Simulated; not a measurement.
# Single-point calculation of GaSb

System: GaSb (Fm-3m, 2 atoms in the cell).
Method: DFT, LDA, plane waves, PAW.

Figures and captions count atoms from 1; the log counts them from 0 in places.

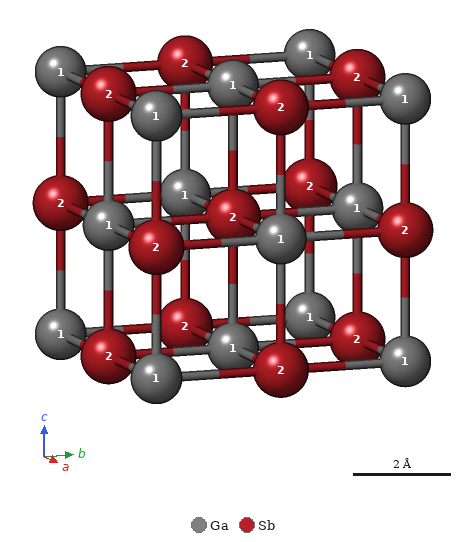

Figure 1. The structure (ball-and-stick view of the cell 4 times as large as that of the calculation, set on its symmetry axes, seen slightly off an axis; atoms are numbered from 1 in the order of the input).

Input
```yaml
crystal:
  lattice:
    - [0.0, 2.7649663845, 2.7649663845]
    - [2.7649663845, 0.0, 2.7649663845]
    - [2.7649663845, 2.7649663845, 0.0]
  atoms:
    - { symbol: Ga, position: [0.0, 0.0, 0.0] }
    - { symbol: Sb, position: [0.5, 0.5, 0.5] }
kpoints:
  mp_grid: { grid: [12, 12, 12] }
scf:
  occupations: { method: fermi_dirac, width: 0.05 }
  max_iter: 100
hamiltonian:
  xc: lda
  pseudopotentials: { kind: paw }
output:
  forces: true
  stress: true
  eigenvalues: true
  populations: true
basis:
  ecutwfc: "400 K"
```

Command:
```bash
dft run input.yaml --threads 1 --pin off --max-ram 2048MiB --backend cpu --events-out ev --progress --plain --runs-dir out
```

The program's output
```
Error: inconsistent input (basis.ecutwfc, kpoints): the smallest per-k basis holds n_pw = 0 plane waves (k-point 1, counted from 0 among those solved) but the deck needs at least 15 band(s) per channel, and no run solves more bands than the smallest per-k basis has plane waves; raise basis.ecutwfc until the smallest per-k basis, which caps the automatic band count, holds at least 15 plane waves
```

What the run reported

```csv
quantity,value
outcome,refused by the program
space group (tolerance 0.01 Å),Fm-3m (225)
hardware,"1 thread of Arm Neoverse V1, 24 GiB of memory available, shared host"
```

Diagnosis

A setting was made wrong on purpose: a cutoff in the wrong unit (`basis.ecutwfc`). The program refused the input: “inconsistent input (basis.ecutwfc, kpoints): the smallest per-k basis holds n_pw = 0 plane waves (k-point 1, counted from 0 among those solved) but the deck needs at least 15 band(s) per channel, and no run solves more bands than the smallest per-k basis has plane waves …”

Timing: the run behind this (2 atoms in its input) lasted 0.19 s of wall time on one thread of Arm Neoverse V1. The machine was shared, and the program was a development build.
